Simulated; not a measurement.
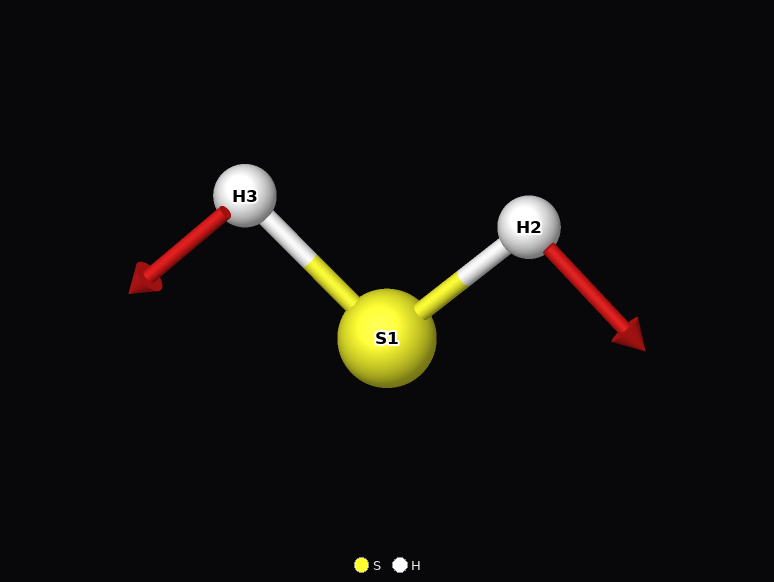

The arrows show one normal mode. Harmonic vibrations computed with RKS PBE0-D4/def2-TZVP at a stationary point of the same level.

What kind of motion is it?

Mostly H–S–H bending.

At what wavenumber does it lie?

1209 cm⁻¹; it is mode 1 of 3 counted from the lowest.

Time and hardware: the PBE0-D4/def2-TZVP vibrational analysis behind this (3 atoms in its input) took 0.75 s (wall time) on 4 threads of Intel Xeon at 2.6 GHz. The host was shared, and the program was a development build.
